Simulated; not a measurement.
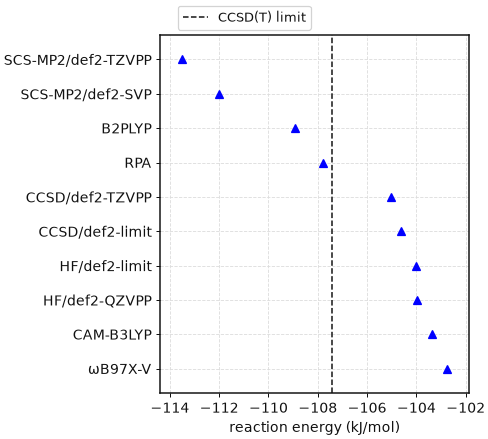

Electronic reaction energy of CH₇BSSi (CB[SiH2]S) → CH₇BSSi (BS[SiH2]C) (SMILES in brackets) at several levels (functionals in def2-TZVPP unless a basis is named), isolated molecules at PBE0-D4 triple-zeta geometries, minima by their frequencies, no zero-point or thermal terms. The line is frozen-core CCSD(T) at the basis limit (MP2 extrapolated from triple and quadruple zeta, plus CCSD(T) less MP2 in a smaller set). B2PLYP and RPA hold a correlation term that converges slowly with the basis, so part of the distance to the limit is basis error. No dispersion term is added to B2PLYP and CAM-B3LYP. The distance of SCS-MP2/def2-TZVPP, SCS-MP2/def2-SVP and CCSD/def2-TZVPP to the limit includes basis error.

Q: Which level comes closest to the line (CCSD(T) limit), and which misses most?

A: Closest RPA (−107.8 kJ/mol), against −107.4 kJ/mol; farthest SCS-MP2/def2-TZVPP (−113.5 kJ/mol).

Q: What do zero-point energy and temperature add?

A: Zero-point change 5.7 kJ/mol; at 298.15 K and 1 bar the CCSD(T) limit plus thermal terms gives an enthalpy of reaction of −103.1 and a free energy of −99.7 kJ/mol (harmonic PBE0-D4 modes, ideal gas).

Note: one conformer of each flexible molecule.
